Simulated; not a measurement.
# Run report: GeH$_{3}$Cl, molecular dynamics (part 1 of 4)

The run: molecular dynamics of GeH$_{3}$Cl. Method and program: RKS B3LYP/def2-SVP.

It belongs to a series of runs on one base structure; here: dynamics from the start.

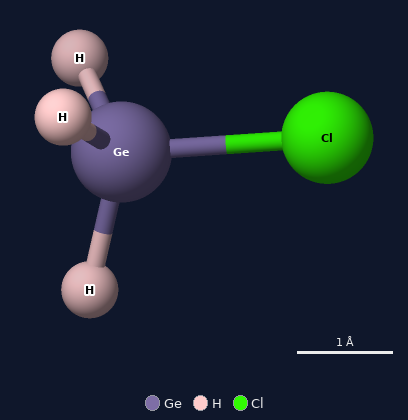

**Figure 1.** The starting structure (ball-and-stick view, seen at a tilt). Sticks mark near contacts.

The input
```yaml
crystal:
  periodic: [false, false, false]
  atoms:
    - { symbol: Ge, position_ang: [0.011507, -0.019374, 0.008214] }
    - { symbol: H, position_ang: [-0.014135, 0.024697, 1.545432] }
    - { symbol: H, position_ang: [1.452384, 0.024744, -0.528044] }
    - { symbol: Cl, position_ang: [-1.016726, 1.761731, -0.718979] }
    - { symbol: H, position_ang: [-0.74703, -1.245097, -0.528324] }
basis:
  gaussian: { orbitals: def2-SVP }
hamiltonian:
  xc: b3lyp
md:
  timestep: 1.0
  n_steps: 150
  ensemble: nve_milne
  temperature: 400.0
  initial_velocities: maxwell_boltzmann
  seed: 335086
```

Machine: 1 thread of Arm Neoverse V2, 24 GiB of memory available, shared host.

Run as:
```bash
dft run input.yaml --threads 1 --pin off --max-ram 2048MiB --backend cpu --events-out ev --progress --plain --runs-dir out
```

Output
```
Engine: dft, aarch64-unknown-linux-gnu
Functional definition: B3LYP
  parameter a0 = 0.2
  parameter ax = 0.72
  parameter ac = 0.81
  exchange = (1 - a0 - ax)*slater_x + ax*b88_x + a0*exact_x
  correlation = (1 - ac)*vwn_rpa_c + ac*lyp_c
681 factors; integrals over basis functions are off by at most 2.7e-4 eV
mean field evaluation 1: about -69080.7114 eV, gradient 1.9e1 eV
mean field evaluation 2: about -69080.7070 eV, gradient 2.0e1 eV
mean field evaluation 4: about -69081.2191 eV, gradient 3.6e-1 eV
mean field evaluation 8: about -69081.2239 eV, gradient 1.6e-2 eV
mean field -69081.22391861 eV, -2538.6881540737 hartree, gradient 4.7e-5 eV, S^2 0.000000; 0 other end points of the search recorded, 0 dependent functions left out
the calculation of the forces begins
reference -69081.22412418 eV, -2538.6881616281 hartree; 26, 26 occupied and 39, 39 virtual orbitals, 681 factors
md step     0: t =     0.00 fs  T =   400.0 K  F+E_penalty+E_count = -69081.22391861 eV  E_kin = 0.155112 eV  conserved = -69081.06880661 eV  (25 SCF iters)
these checks for a lower state are left out or cut short: starts, cluster_reference, orbital_swaps, neighbouring_geometries, increment
681 factors; integrals over basis functions are off by at most 2.7e-4 eV
mean field evaluation 16: about -69081.2038 eV, gradient 4.7e-3 eV
mean field -69081.20828345 eV, -2538.6875794921 hartree, gradient 4.9e-5 eV, S^2 0.000000; 0 other end points of the search recorded, 0 dependent functions left out
the calculation of the forces begins
reference -69081.20848984 eV, -2538.6875870768 hartree; 26, 26 occupied and 39, 39 virtual orbitals, 681 factors
md step     1: t =     1.00 fs  T =   361.8 K  F+E_penalty+E_count = -69081.20828345 eV  E_kin = 0.140293 eV  conserved = -69081.06798998 eV  (24 SCF iters)
[... from here on the SCF iterations and repeated set-up lines of each step are left out, up to the last step ...]
md step     2: t =     2.00 fs  T =   268.5 K  F+E_penalty+E_count = -69081.17293844 eV  E_kin = 0.104100 eV  conserved = -69081.06883843 eV  (23 SCF iters)
md step     3: t =     3.00 fs  T =   175.7 K  F+E_penalty+E_count = -69081.13702413 eV  E_kin = 0.068137 eV  conserved = -69081.06888737 eV  (24 SCF iters)
md step     4: t =     4.00 fs  T =   124.0 K  F+E_penalty+E_count = -69081.11695507 eV  E_kin = 0.048093 eV  conserved = -69081.06886177 eV  (25 SCF iters)
md step     5: t =     5.00 fs  T =   130.5 K  F+E_penalty+E_count = -69081.11947192 eV  E_kin = 0.050609 eV  conserved = -69081.06886270 eV  (24 SCF iters)
md step     6: t =     6.00 fs  T =   182.7 K  F+E_penalty+E_count = -69081.13968909 eV  E_kin = 0.070865 eV  conserved = -69081.06882384 eV  (24 SCF iters)
md step     7: t =     7.00 fs  T =   244.5 K  F+E_penalty+E_count = -69081.16368587 eV  E_kin = 0.094813 eV  conserved = -69081.06887249 eV  (24 SCF iters)
md step     8: t =     8.00 fs  T =   272.9 K  F+E_penalty+E_count = -69081.17469370 eV  E_kin = 0.105811 eV  conserved = -69081.06888302 eV  (24 SCF iters)
md step     9: t =     9.00 fs  T =   238.8 K  F+E_penalty+E_count = -69081.16143383 eV  E_kin = 0.092610 eV  conserved = -69081.06882380 eV  (24 SCF iters)
md step    10: t =    10.00 fs  T =   149.3 K  F+E_penalty+E_count = -69081.12680786 eV  E_kin = 0.057879 eV  conserved = -69081.06892853 eV  (24 SCF iters)
md step    11: t =    11.00 fs  T =    54.9 K  F+E_penalty+E_count = -69081.09025553 eV  E_kin = 0.021275 eV  conserved = -69081.06898018 eV  (25 SCF iters)
md step    12: t =    12.00 fs  T =    20.0 K  F+E_penalty+E_count = -69081.07675691 eV  E_kin = 0.007773 eV  conserved = -69081.06898350 eV  (22 SCF iters)
md step    13: t =    13.00 fs  T =    72.2 K  F+E_penalty+E_count = -69081.09696516 eV  E_kin = 0.028005 eV  conserved = -69081.06895983 eV  (22 SCF iters)
md step    14: t =    14.00 fs  T =   175.5 K  F+E_penalty+E_count = -69081.13697942 eV  E_kin = 0.068056 eV  conserved = -69081.06892297 eV  (24 SCF iters)
md step    15: t =    15.00 fs  T =   260.9 K  F+E_penalty+E_count = -69081.17010393 eV  E_kin = 0.101187 eV  conserved = -69081.06891743 eV  (24 SCF iters)
md step    16: t =    16.00 fs  T =   280.8 K  F+E_penalty+E_count = -69081.17767879 eV  E_kin = 0.108877 eV  conserved = -69081.06880180 eV  (23 SCF iters)
md step    17: t =    17.00 fs  T =   234.4 K  F+E_penalty+E_count = -69081.15970371 eV  E_kin = 0.090881 eV  conserved = -69081.06882296 eV  (24 SCF iters)
md step    18: t =    18.00 fs  T =   160.1 K  F+E_penalty+E_count = -69081.13095130 eV  E_kin = 0.062066 eV  conserved = -69081.06888556 eV  (24 SCF iters)
md step    19: t =    19.00 fs  T =   106.0 K  F+E_penalty+E_count = -69081.10997527 eV  E_kin = 0.041118 eV  conserved = -69081.06885741 eV  (24 SCF iters)
md step    20: t =    20.00 fs  T =   104.5 K  F+E_penalty+E_count = -69081.10936610 eV  E_kin = 0.040507 eV  conserved = -69081.06885914 eV  (24 SCF iters)
md step    21: t =    21.00 fs  T =   158.9 K  F+E_penalty+E_count = -69081.13046429 eV  E_kin = 0.061630 eV  conserved = -69081.06883423 eV  (23 SCF iters)
md step    22: t =    22.00 fs  T =   243.8 K  F+E_penalty+E_count = -69081.16345287 eV  E_kin = 0.094559 eV  conserved = -69081.06889394 eV  (24 SCF iters)
md step    23: t =    23.00 fs  T =   317.0 K  F+E_penalty+E_count = -69081.19180733 eV  E_kin = 0.122945 eV  conserved = -69081.06886218 eV  (25 SCF iters)
md step    24: t =    24.00 fs  T =   336.8 K  F+E_penalty+E_count = -69081.19942384 eV  E_kin = 0.130612 eV  conserved = -69081.06881173 eV  (25 SCF iters)
md step    25: t =    25.00 fs  T =   286.1 K  F+E_penalty+E_count = -69081.17985839 eV  E_kin = 0.110930 eV  conserved = -69081.06892802 eV  (25 SCF iters)
md step    26: t =    26.00 fs  T =   192.1 K  F+E_penalty+E_count = -69081.14345567 eV  E_kin = 0.074505 eV  conserved = -69081.06895084 eV  (25 SCF iters)
md step    27: t =    27.00 fs  T =   117.7 K  F+E_penalty+E_count = -69081.11462719 eV  E_kin = 0.045657 eV  conserved = -69081.06896993 eV  (26 SCF iters)
md step    28: t =    28.00 fs  T =   118.7 K  F+E_penalty+E_count = -69081.11502498 eV  E_kin = 0.046048 eV  conserved = -69081.06897688 eV  (22 SCF iters)
md step    29: t =    29.00 fs  T =   194.6 K  F+E_penalty+E_count = -69081.14443576 eV  E_kin = 0.075458 eV  conserved = -69081.06897785 eV  (25 SCF iters)
md step    30: t =    30.00 fs  T =   287.3 K  F+E_penalty+E_count = -69081.18037730 eV  E_kin = 0.111425 eV  conserved = -69081.06895223 eV  (25 SCF iters)
md step    31: t =    31.00 fs  T =   331.1 K  F+E_penalty+E_count = -69081.19718911 eV  E_kin = 0.128390 eV  conserved = -69081.06879890 eV  (24 SCF iters)
md step    32: t =    32.00 fs  T =   299.3 K  F+E_penalty+E_count = -69081.18489335 eV  E_kin = 0.116048 eV  conserved = -69081.06884580 eV  (25 SCF iters)
md step    33: t =    33.00 fs  T =   216.3 K  F+E_penalty+E_count = -69081.15277522 eV  E_kin = 0.083885 eV  conserved = -69081.06889035 eV  (23 SCF iters)
md step    34: t =    34.00 fs  T =   132.0 K  F+E_penalty+E_count = -69081.12003949 eV  E_kin = 0.051197 eV  conserved = -69081.06884277 eV  (25 SCF iters)
md step    35: t =    35.00 fs  T =    90.4 K  F+E_penalty+E_count = -69081.10390425 eV  E_kin = 0.035040 eV  conserved = -69081.06886406 eV  (25 SCF iters)
md step    36: t =    36.00 fs  T =   109.7 K  F+E_penalty+E_count = -69081.11139412 eV  E_kin = 0.042541 eV  conserved = -69081.06885281 eV  (25 SCF iters)
md step    37: t =    37.00 fs  T =   176.9 K  F+E_penalty+E_count = -69081.13749517 eV  E_kin = 0.068593 eV  conserved = -69081.06890185 eV  (24 SCF iters)
md step    38: t =    38.00 fs  T =   256.4 K  F+E_penalty+E_count = -69081.16827691 eV  E_kin = 0.099438 eV  conserved = -69081.06883878 eV  (24 SCF iters)
md step    39: t =    39.00 fs  T =   303.7 K  F+E_penalty+E_count = -69081.18656497 eV  E_kin = 0.117751 eV  conserved = -69081.06881348 eV  (23 SCF iters)
md step    40: t =    40.00 fs  T =   286.1 K  F+E_penalty+E_count = -69081.17986580 eV  E_kin = 0.110938 eV  conserved = -69081.06892806 eV  (24 SCF iters)
md step    41: t =    41.00 fs  T =   205.7 K  F+E_penalty+E_count = -69081.14868351 eV  E_kin = 0.079785 eV  conserved = -69081.06889894 eV  (25 SCF iters)
md step    42: t =    42.00 fs  T =   106.5 K  F+E_penalty+E_count = -69081.11024192 eV  E_kin = 0.041306 eV  conserved = -69081.06893559 eV  (25 SCF iters)
md step    43: t =    43.00 fs  T =    53.7 K  F+E_penalty+E_count = -69081.08982287 eV  E_kin = 0.020838 eV  conserved = -69081.06898500 eV  (26 SCF iters)
md step    44: t =    44.00 fs  T =    83.2 K  F+E_penalty+E_count = -69081.10126727 eV  E_kin = 0.032274 eV  conserved = -69081.06899363 eV  (22 SCF iters)
md step    45: t =    45.00 fs  T =   169.4 K  F+E_penalty+E_count = -69081.13465156 eV  E_kin = 0.065687 eV  conserved = -69081.06896445 eV  (24 SCF iters)
md step    46: t =    46.00 fs  T =   247.4 K  F+E_penalty+E_count = -69081.16474991 eV  E_kin = 0.095930 eV  conserved = -69081.06882039 eV  (24 SCF iters)
md step    47: t =    47.00 fs  T =   265.1 K  F+E_penalty+E_count = -69081.17166079 eV  E_kin = 0.102796 eV  conserved = -69081.06886453 eV  (23 SCF iters)
md step    48: t =    48.00 fs  T =   218.4 K  F+E_penalty+E_count = -69081.15356175 eV  E_kin = 0.084689 eV  conserved = -69081.06887275 eV  (24 SCF iters)
md step    49: t =    49.00 fs  T =   142.6 K  F+E_penalty+E_count = -69081.12412050 eV  E_kin = 0.055309 eV  conserved = -69081.06881116 eV  (24 SCF iters)
md step    50: t =    50.00 fs  T =    85.3 K  F+E_penalty+E_count = -69081.10192924 eV  E_kin = 0.033064 eV  conserved = -69081.06886521 eV  (25 SCF iters)
md step    51: t =    51.00 fs  T =    80.6 K  F+E_penalty+E_count = -69081.10011450 eV  E_kin = 0.031247 eV  conserved = -69081.06886777 eV  (23 SCF iters)
md step    52: t =    52.00 fs  T =   134.7 K  F+E_penalty+E_count = -69081.12111508 eV  E_kin = 0.052231 eV  conserved = -69081.06888375 eV  (24 SCF iters)
md step    53: t =    53.00 fs  T =   226.8 K  F+E_penalty+E_count = -69081.15676666 eV  E_kin = 0.087943 eV  conserved = -69081.06882414 eV  (24 SCF iters)
md step    54: t =    54.00 fs  T =   317.1 K  F+E_penalty+E_count = -69081.19180201 eV  E_kin = 0.122971 eV  conserved = -69081.06883132 eV  (23 SCF iters)
md step    55: t =    55.00 fs  T =   364.0 K  F+E_penalty+E_count = -69081.21004911 eV  E_kin = 0.141138 eV  conserved = -69081.06891131 eV  (23 SCF iters)
md step    56: t =    56.00 fs  T =   344.2 K  F+E_penalty+E_count = -69081.20230624 eV  E_kin = 0.133459 eV  conserved = -69081.06884739 eV  (25 SCF iters)
md step    57: t =    57.00 fs  T =   270.6 K  F+E_penalty+E_count = -69081.17383679 eV  E_kin = 0.104935 eV  conserved = -69081.06890146 eV  (25 SCF iters)
md step    58: t =    58.00 fs  T =   195.1 K  F+E_penalty+E_count = -69081.14464450 eV  E_kin = 0.075673 eV  conserved = -69081.06897181 eV  (25 SCF iters)
md step    59: t =    59.00 fs  T =   174.2 K  F+E_penalty+E_count = -69081.13652498 eV  E_kin = 0.067546 eV  conserved = -69081.06897900 eV  (24 SCF iters)
md step    60: t =    60.00 fs  T =   221.1 K  F+E_penalty+E_count = -69081.15470314 eV  E_kin = 0.085738 eV  conserved = -69081.06896554 eV  (23 SCF iters)
md step    61: t =    61.00 fs  T =   292.4 K  F+E_penalty+E_count = -69081.18224437 eV  E_kin = 0.113375 eV  conserved = -69081.06886924 eV  (24 SCF iters)
md step    62: t =    62.00 fs  T =   324.5 K  F+E_penalty+E_count = -69081.19474921 eV  E_kin = 0.125848 eV  conserved = -69081.06890116 eV  (24 SCF iters)
md step    63: t =    63.00 fs  T =   286.1 K  F+E_penalty+E_count = -69081.17981437 eV  E_kin = 0.110959 eV  conserved = -69081.06885511 eV  (24 SCF iters)
md step    64: t =    64.00 fs  T =   193.3 K  F+E_penalty+E_count = -69081.14375283 eV  E_kin = 0.074950 eV  conserved = -69081.06880293 eV  (24 SCF iters)
md step    65: t =    65.00 fs  T =    92.5 K  F+E_penalty+E_count = -69081.10475349 eV  E_kin = 0.035875 eV  conserved = -69081.06887801 eV  (24 SCF iters)
md step    66: t =    66.00 fs  T =    30.8 K  F+E_penalty+E_count = -69081.08081377 eV  E_kin = 0.011936 eV  conserved = -69081.06887728 eV  (24 SCF iters)
md step    67: t =    67.00 fs  T =    31.1 K  F+E_penalty+E_count = -69081.08093670 eV  E_kin = 0.012056 eV  conserved = -69081.06888032 eV  (22 SCF iters)
md step    68: t =    68.00 fs  T =    86.6 K  F+E_penalty+E_count = -69081.10239726 eV  E_kin = 0.033573 eV  conserved = -69081.06882383 eV  (24 SCF iters)
md step    69: t =    69.00 fs  T =   165.4 K  F+E_penalty+E_count = -69081.13299780 eV  E_kin = 0.064144 eV  conserved = -69081.06885333 eV  (24 SCF iters)
md step    70: t =    70.00 fs  T =   226.1 K  F+E_penalty+E_count = -69081.15659159 eV  E_kin = 0.087688 eV  conserved = -69081.06890348 eV  (24 SCF iters)
md step    71: t =    71.00 fs  T =   235.5 K  F+E_penalty+E_count = -69081.16015220 eV  E_kin = 0.091329 eV  conserved = -69081.06882331 eV  (24 SCF iters)
md step    72: t =    72.00 fs  T =   188.2 K  F+E_penalty+E_count = -69081.14186014 eV  E_kin = 0.072966 eV  conserved = -69081.06889462 eV  (25 SCF iters)
md step    73: t =    73.00 fs  T =   120.4 K  F+E_penalty+E_count = -69081.11565511 eV  E_kin = 0.046684 eV  conserved = -69081.06897103 eV  (25 SCF iters)
md step    74: t =    74.00 fs  T =    92.0 K  F+E_penalty+E_count = -69081.10464828 eV  E_kin = 0.035665 eV  conserved = -69081.06898311 eV  (25 SCF iters)
md step    75: t =    75.00 fs  T =   140.1 K  F+E_penalty+E_count = -69081.12330955 eV  E_kin = 0.054343 eV  conserved = -69081.06896676 eV  (24 SCF iters)
md step    76: t =    76.00 fs  T =   243.1 K  F+E_penalty+E_count = -69081.16319417 eV  E_kin = 0.094276 eV  conserved = -69081.06891864 eV  (24 SCF iters)
md step    77: t =    77.00 fs  T =   335.7 K  F+E_penalty+E_count = -69081.19910577 eV  E_kin = 0.130160 eV  conserved = -69081.06894538 eV  (24 SCF iters)
md step    78: t =    78.00 fs  T =   363.1 K  F+E_penalty+E_count = -69081.20963974 eV  E_kin = 0.140806 eV  conserved = -69081.06883351 eV  (23 SCF iters)
md step    79: t =    79.00 fs  T =   316.4 K  F+E_penalty+E_count = -69081.19151295 eV  E_kin = 0.122707 eV  conserved = -69081.06880599 eV  (23 SCF iters)
md step    80: t =    80.00 fs  T =   230.6 K  F+E_penalty+E_count = -69081.15830777 eV  E_kin = 0.089417 eV  conserved = -69081.06889104 eV  (24 SCF iters)
md step    81: t =    81.00 fs  T =   155.6 K  F+E_penalty+E_count = -69081.12922225 eV  E_kin = 0.060355 eV  conserved = -69081.06886692 eV  (25 SCF iters)
md step    82: t =    82.00 fs  T =   127.4 K  F+E_penalty+E_count = -69081.11826527 eV  E_kin = 0.049394 eV  conserved = -69081.06887103 eV  (25 SCF iters)
md step    83: t =    83.00 fs  T =   154.7 K  F+E_penalty+E_count = -69081.12880551 eV  E_kin = 0.059975 eV  conserved = -69081.06883067 eV  (24 SCF iters)
md step    84: t =    84.00 fs  T =   218.9 K  F+E_penalty+E_count = -69081.15374237 eV  E_kin = 0.084868 eV  conserved = -69081.06887443 eV  (24 SCF iters)
md step    85: t =    85.00 fs  T =   284.8 K  F+E_penalty+E_count = -69081.17931487 eV  E_kin = 0.110427 eV  conserved = -69081.06888758 eV  (23 SCF iters)
md step    86: t =    86.00 fs  T =   313.4 K  F+E_penalty+E_count = -69081.19035131 eV  E_kin = 0.121548 eV  conserved = -69081.06880288 eV  (25 SCF iters)
md step    87: t =    87.00 fs  T =   280.1 K  F+E_penalty+E_count = -69081.17749699 eV  E_kin = 0.108602 eV  conserved = -69081.06889466 eV  (25 SCF iters)
md step    88: t =    88.00 fs  T =   195.6 K  F+E_penalty+E_count = -69081.14477794 eV  E_kin = 0.075836 eV  conserved = -69081.06894225 eV  (25 SCF iters)
md step    89: t =    89.00 fs  T =   109.4 K  F+E_penalty+E_count = -69081.11137863 eV  E_kin = 0.042428 eV  conserved = -69081.06895072 eV  (26 SCF iters)
md step    90: t =    90.00 fs  T =    82.0 K  F+E_penalty+E_count = -69081.10075982 eV  E_kin = 0.031788 eV  conserved = -69081.06897201 eV  (25 SCF iters)
md step    91: t =    91.00 fs  T =   134.9 K  F+E_penalty+E_count = -69081.12126608 eV  E_kin = 0.052301 eV  conserved = -69081.06896512 eV  (25 SCF iters)
md step    92: t =    92.00 fs  T =   228.6 K  F+E_penalty+E_count = -69081.15764457 eV  E_kin = 0.088662 eV  conserved = -69081.06898271 eV  (25 SCF iters)
md step    93: t =    93.00 fs  T =   296.1 K  F+E_penalty+E_count = -69081.18367162 eV  E_kin = 0.114839 eV  conserved = -69081.06883284 eV  (25 SCF iters)
md step    94: t =    94.00 fs  T =   293.6 K  F+E_penalty+E_count = -69081.18267788 eV  E_kin = 0.113862 eV  conserved = -69081.06881581 eV  (25 SCF iters)
md step    95: t =    95.00 fs  T =   227.8 K  F+E_penalty+E_count = -69081.15723869 eV  E_kin = 0.088341 eV  conserved = -69081.06889808 eV  (24 SCF iters)
md step    96: t =    96.00 fs  T =   141.3 K  F+E_penalty+E_count = -69081.12362763 eV  E_kin = 0.054785 eV  conserved = -69081.06884233 eV  (24 SCF iters)
```

Timing: the B3LYP/def2-SVP dynamics run behind this (5 atoms in its input) took 3.8 min of wall time on one thread of Arm Neoverse V2. The machine was shared with other jobs. The program was a development build.
